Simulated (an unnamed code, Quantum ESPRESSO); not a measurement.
# Gate doping of 1T-CdF2, 2 layers, AB stacking, part 7 of 8

Wanted: induced charge and band edges of 1T-CdF2, 2 layers, AB stacking beside a charged plate.

Quantum ESPRESSO 7.5; plane-wave DFT, PBE, GBRV ultrasoft pseudopotentials; geometry by the unnamed code with PAW datasets.

So far. Step 19 (Band structure: charge 0.0771 e against a gate): Along this path the valence top lies at M and the conduction bottom at Γ. The valence levels at M and Γ lie only 0.04 eV apart, so strain, functional or spin-orbit coupling can change their order.

### Step 21. Projections on atomic orbitals

Level of this step: projected DOS under the gate (Quantum ESPRESSO).

projwfc.x splits the states by atom and orbital; the spilling says how much the atomic basis misses.

The input, pdos.in:

```
&projwfc
  prefix = 'g3'
  outdir = './out'
  filpdos = 'pdos'
  Emin = -9.204
  Emax = -3.204
  DeltaE = 0.04
  ngauss = 0
  degauss = 0.005
/
```

Launch:

```bash
$ OMP_NUM_THREADS=1 mpirun -n 4 projwfc.x -in pdos.in > pdos.out
```

The program printed:

```text
[banner, memory and clock lines left out]
Program PROJWFC v.7.5 starts

          URL

     ./out/g3.save/

     IMPORTANT: XC functional enforced from input :
     Exchange-correlation= PBE
                           (   1   4   3   4   0   0   0)
     Any further DFT definition will be discarded
     Please, verify this is what you really want

     Adding charged plate to compensate the charge of the system - add_gatefield
     see PRB 89, 245406 (2014), works only for 2D systems perpendicular to z
                                i.e. 3rd lattice vector is (0,0,c)

        prefactor of the potential in [Ha a.u.]:     0.011882
               position of the gate within cell:     0.19354
         ion-gate + gate-gate contribution to the total energy:    14.613198
                         gate-gate contribution:     0.008646

        Adding potential to prevent charge spilling into region of the gate
        Potential is linearly increased and decreased within the first/last eopreg of block_size
        block_size =  0.13348 in units of unit cell length
        block_height =  2.00000 in Ry

     Check: negative core charge=   -0.000001

     negative rho (up, down):  4.258E-02 0.000E+00

     Adding external electric field

     Computed dipole along edir(3) :
        Dipole                0.9263 Ry au,          2.3545 Debye
        Dipole field          0.0050 Ry au,

        Potential amp.       -0.5653 Ry
        Total length         56.0643 bohr

     Gaussian broadening (read from input): ngauss,degauss=   0    0.005000

     Calling projwave ....
     one sub-group per band group will be used

     linear algebra parallelized on   4 procs

  Problem Sizes
  natomwfc =           34
  nx       =           17
  nbnd     =           32
  nkstot   =           19
  npwx     =         2500
  nkb      =           68

     Atomic states used for projection
     (read from pseudopotential files):

     state #   1: atom   1 (F  ), wfc  1 (l=0 m= 1)
     state #   2: atom   1 (F  ), wfc  2 (l=1 m= 1)
     state #   3: atom   1 (F  ), wfc  2 (l=1 m= 2)
     state #   4: atom   1 (F  ), wfc  2 (l=1 m= 3)
     state #   5: atom   2 (Cd ), wfc  1 (l=2 m= 1)
     state #   6: atom   2 (Cd ), wfc  1 (l=2 m= 2)
     state #   7: atom   2 (Cd ), wfc  1 (l=2 m= 3)
     state #   8: atom   2 (Cd ), wfc  1 (l=2 m= 4)
     state #   9: atom   2 (Cd ), wfc  1 (l=2 m= 5)
     state #  10: atom   2 (Cd ), wfc  2 (l=0 m= 1)
     state #  11: atom   2 (Cd ), wfc  3 (l=1 m= 1)
     state #  12: atom   2 (Cd ), wfc  3 (l=1 m= 2)
     state #  13: atom   2 (Cd ), wfc  3 (l=1 m= 3)
     state #  14: atom   3 (F  ), wfc  1 (l=0 m= 1)
     state #  15: atom   3 (F  ), wfc  2 (l=1 m= 1)
     state #  16: atom   3 (F  ), wfc  2 (l=1 m= 2)
     state #  17: atom   3 (F  ), wfc  2 (l=1 m= 3)
     state #  18: atom   4 (F  ), wfc  1 (l=0 m= 1)
     state #  19: atom   4 (F  ), wfc  2 (l=1 m= 1)
     state #  20: atom   4 (F  ), wfc  2 (l=1 m= 2)
     state #  21: atom   4 (F  ), wfc  2 (l=1 m= 3)
     state #  22: atom   5 (Cd ), wfc  1 (l=2 m= 1)
     state #  23: atom   5 (Cd ), wfc  1 (l=2 m= 2)
     state #  24: atom   5 (Cd ), wfc  1 (l=2 m= 3)
     state #  25: atom   5 (Cd ), wfc  1 (l=2 m= 4)
     state #  26: atom   5 (Cd ), wfc  1 (l=2 m= 5)
     state #  27: atom   5 (Cd ), wfc  2 (l=0 m= 1)
     state #  28: atom   5 (Cd ), wfc  3 (l=1 m= 1)
     state #  29: atom   5 (Cd ), wfc  3 (l=1 m= 2)
     state #  30: atom   5 (Cd ), wfc  3 (l=1 m= 3)
     state #  31: atom   6 (F  ), wfc  1 (l=0 m= 1)
     state #  32: atom   6 (F  ), wfc  2 (l=1 m= 1)
     state #  33: atom   6 (F  ), wfc  2 (l=1 m= 2)
     state #  34: atom   6 (F  ), wfc  2 (l=1 m= 3)

[... projections of each state ...]
Lowdin Charges:

     Atom #   1: total charge =   7.3893, s =  1.8596,
     Atom #   1: total charge =   7.3893, p =  5.5297, pz=  1.9069, px=  1.8114, py=  1.8114,
     Atom #   1: total charge =   7.3893, d =  0.0000, dz2=  0.0000, dxz=  0.0000, dyz=  0.0000, dx2-y2=  0.0000, dxy=  0.0000,
     Atom #   2: total charge =  11.1095, s =  0.4143,
     Atom #   2: total charge =  11.1095, p =  0.7187, pz=  0.2043, px=  0.2572, py=  0.2572,
     Atom #   2: total charge =  11.1095, d =  9.9765, dz2=  1.9963, dxz=  1.9953, dyz=  1.9953, dx2-y2=  1.9948, dxy=  1.9948,
     Atom #   3: total charge =   7.3904, s =  1.8484,
     Atom #   3: total charge =   7.3904, p =  5.5420, pz=  1.8719, px=  1.8350, py=  1.8350,
     Atom #   3: total charge =   7.3904, d =  0.0000, dz2=  0.0000, dxz=  0.0000, dyz=  0.0000, dx2-y2=  0.0000, dxy=  0.0000,
     Atom #   4: total charge =   7.3975, s =  1.8479,
     Atom #   4: total charge =   7.3975, p =  5.5496, pz=  1.8697, px=  1.8400, py=  1.8400,
     Atom #   4: total charge =   7.3975, d =  0.0000, dz2=  0.0000, dxz=  0.0000, dyz=  0.0000, dx2-y2=  0.0000, dxy=  0.0000,
     Atom #   5: total charge =  11.1334, s =  0.4187,
     Atom #   5: total charge =  11.1334, p =  0.7296, pz=  0.2122, px=  0.2587, py=  0.2587,
     Atom #   5: total charge =  11.1334, d =  9.9850, dz2=  1.9958, dxz=  1.9975, dyz=  1.9975, dx2-y2=  1.9971, dxy=  1.9971,
     Atom #   6: total charge =   7.4265, s =  1.8581,
     Atom #   6: total charge =   7.4265, p =  5.5684, pz=  1.9187, px=  1.8248, py=  1.8248,
     Atom #   6: total charge =   7.4265, d =  0.0000, dz2=  0.0000, dxz=  0.0000, dyz=  0.0000, dx2-y2=  0.0000, dxy=  0.0000,
     Spilling Parameter:   0.0015
```

Numbers from this step:

- spilling of the projection: 0.0015

The density of states has structure finer than the step of the table below, so its rows give means over 0.25 eV, whole bins alone (the curve runs from -3.00 to 3.04 eV). Peaks (eV: height): -2.400: 8.3, -2.200: 9.15, -1.960: 12.2, -0.880: 9.55, -0.720: 11.2, -0.400: 18.4, -0.200: 14.6.

Gaussian width 0.005 Ry. Density of states against energy, zero at the Fermi level; means over each step:

```
energy (eV)  density of states (states/eV a cell)
      -2.75                                  2.15
      -2.50                                  5.88
      -2.25                                  7.02
      -2.00                                  9.24
      -1.75                                  9.10
      -1.50                                  6.56
      -1.25                                  4.67
      -1.00                                  6.06
      -0.75                                  8.90
      -0.50                                  12.8
      -0.25                                  12.1
       0.00                                  1.26
       0.25                                     0
```

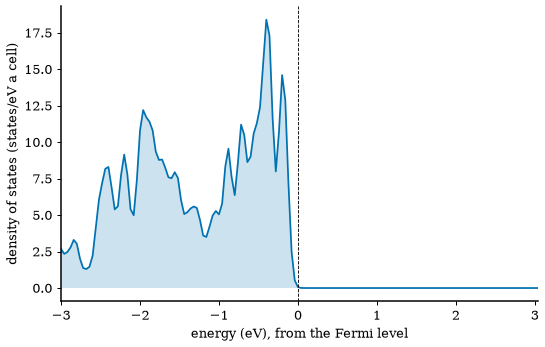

Density of states, plotted against energy.

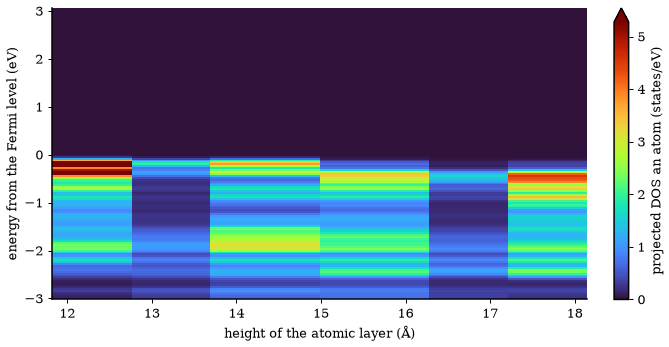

Projected DOS an atom over height of the atomic layer and energy from the Fermi level. Columns are the atomic layers from the bottom up.

The atomic orbitals miss 0.1 % of the occupied states; for empty states the projections can miss much more.

On so few k points the sharp peaks and dips of the DOS are largely sampling.

(Continued in part 8 of 8.)

[Logs are printed without paths, hosts, clocks, repeated set-up lines and the standing remarks that a program may print on its own settings, such as how far it seeks lower states.]

[Hosts, paths, dates, database ids (printed as entryN), source tags and the programs' standing remarks are cut or masked in the printed files.]

[Maps of the electrostatic potential energy from the unnamed code leave out the sawtooth potential of an applied field or a dipole correction, so their vacuum need not be flat; planar profiles and work functions include it.]
